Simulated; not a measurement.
# AlClF2: what the fields show

Input

```
crystal:
  periodic: [false, false, false]
  atoms:
    - { symbol: Al, position_ang: [0.0, 0.0, 0.0] }
    - { symbol: Cl, position_ang: [0.0, 0.0, 2.23] }
    - { symbol: F, position_ang: [1.4635, 0.0, -0.845] }
    - { symbol: F, position_ang: [-1.4635, 0.0, -0.845] }
basis:
  gaussian: { orbitals: def2-SVP }
hamiltonian:
  xc: pbe0
relax:
  f_tol: 0.02
  max_steps: 40
output:
  orbitals: {}
```

Run with:

```sh
dft run input.yaml --threads 1 --pin off --max-ram 2048MiB --backend cpu --events-out ev --progress --plain --runs-dir out
```

The fields are those of the run's last geometry, not of the input's.

The calculation used RKS PBE0/def2-SVP.

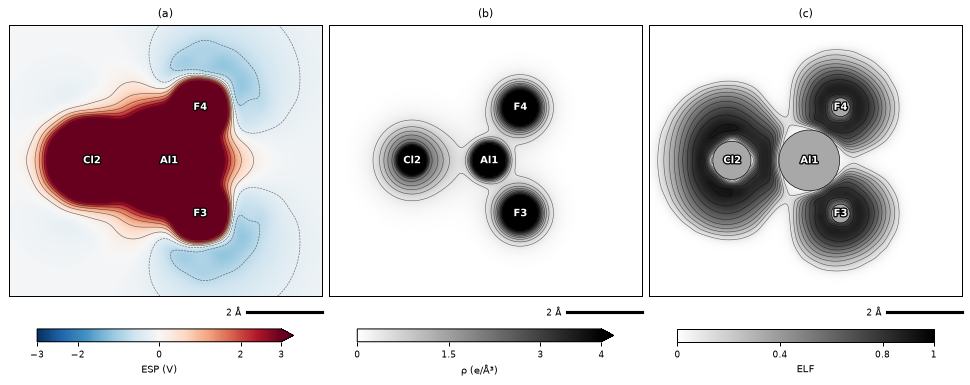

Figure 1. (a) molecular electrostatic potential; (b) total electron density; (c) electron localisation function on the molecular plane. Grey discs cover the atomic cores in the ELF map.

> Read the bonding off the picture.

- The plane passes through Al, Cl and F nuclei.
- Al–F (1.65 Å): ρ is about 0.84 e/Å³ halfway; the ELF peaks at about 0.85 in the valence shell of F, 0.6 Å from its nucleus, and is about 0.30 at the midpoint.
- Al–Cl (2.07 Å): ρ is about 0.75 e/Å³ halfway; the ELF peaks at about 0.85 in the valence shell of Cl, 1.0 Å from its nucleus, and is about 0.80 at the midpoint.
- The ELF also peaks beside F3, Cl2 and F4, away from the bonds: lone-pair regions.
- In this plane, outside the dense part of the molecule, the potential is most negative (−1.2 V) near F3 and F4.

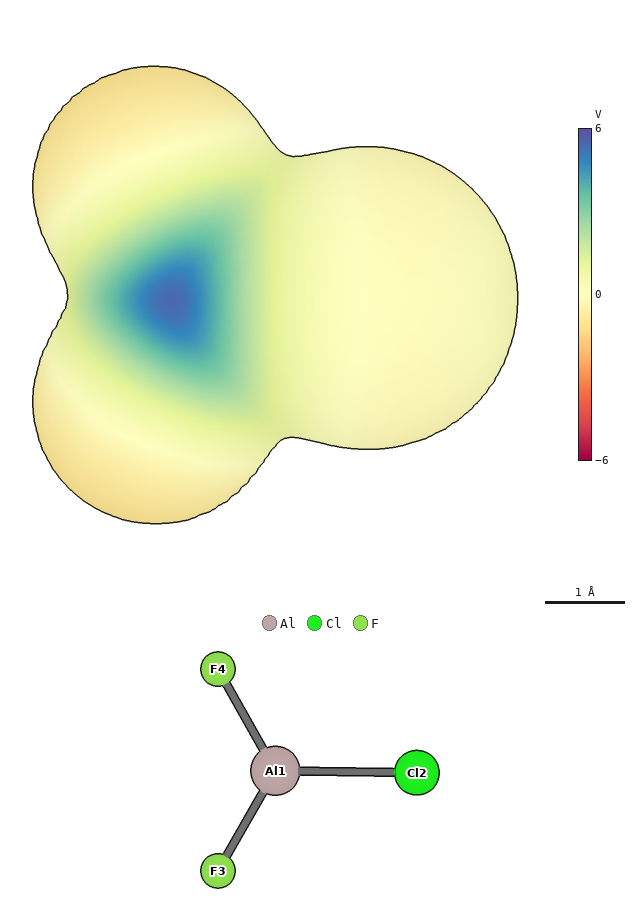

Figure 2. The molecular electrostatic potential painted on the density surface at 0.002 e/bohr³, seen at a tilt; the colour scale runs from red (negative) to blue (positive). The bare structure is drawn below in the same view.

> Where is the surface potential most negative and most positive?

The most negative region (about −1.1 V, or −25 kcal/mol for a unit charge) lies over F3 and F4, the most positive (about +5.3 V, or +122 kcal/mol for a unit charge) over Al1.

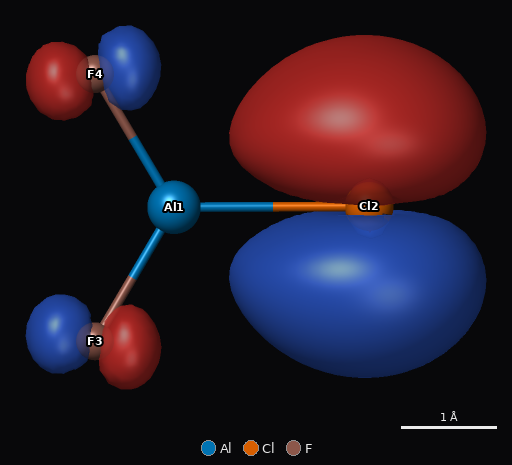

Figure 3. The HOMO at ±0.1 Å⁻³ᐟ² (blue and red are the two phases), seen across its widest extent.

> Where does this orbital lie, and at what energy?

It lies mainly on Cl2 (about 90 %); it is symmetric in the molecular plane (an in-plane orbital: σ, lone-pair or in-plane π type); largely a lone pair of Cl2. Its energy is −9.80 eV.

Run time: the PBE0/def2-SVP relaxation behind this (4 atoms in its input) took 10 s (wall time) on one thread of Arm Neoverse V2, with a peak memory of 0.12 GiB. The host was shared, and the program was a development build.
